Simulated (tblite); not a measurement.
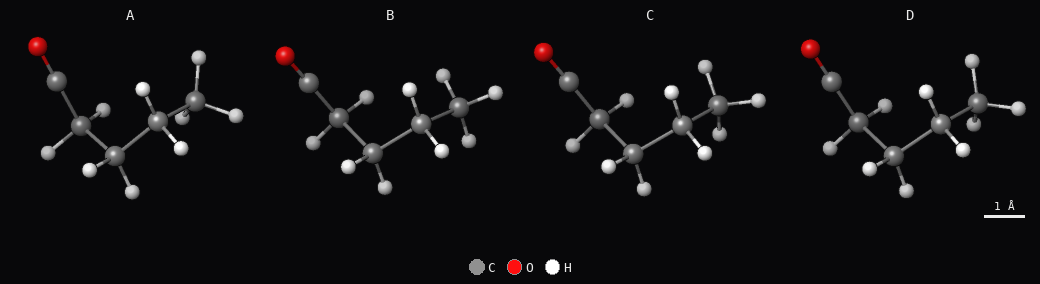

4 geometries from one relaxation of C5H9O (charge +1), in shuffled order. The picture is a ball-and-stick view, seen face on.

The calculation used GFN2-xTB geometry optimisation, gas phase (tblite). 

Question: Put them in the order of the run, from the start to the converged end.

Answer: A, D, C, B. They are steps 0, 27, 35, 83, at +12.2 kcal/mol, +2.20 kcal/mol, +0.78 kcal/mol relative to the last. After 83 geometry steps the energy has fallen by 12.2 kcal/mol. An H atom moves most after the best rigid fit: 0.94 Å. By element the largest moves are H 0.94 Å, O 0.45 Å, C 0.22 Å. Near-neighbour distances that change, for instance: C–C 1.469 → 1.373 Å, C–C 1.519 → 1.576 Å, C–H 1.120 → 1.089 Å, C–O 1.133 → 1.120 Å. Among the angles between lasting bonds that change: C–C–H 113.8° → 107.3°, H–C–H 114.4° → 108.0°, C–C–H 112.0° → 105.9°. Groups turn about C–C by about 50°. The run took 0.6 s on 1 thread of Arm Neoverse N1 (shared host).
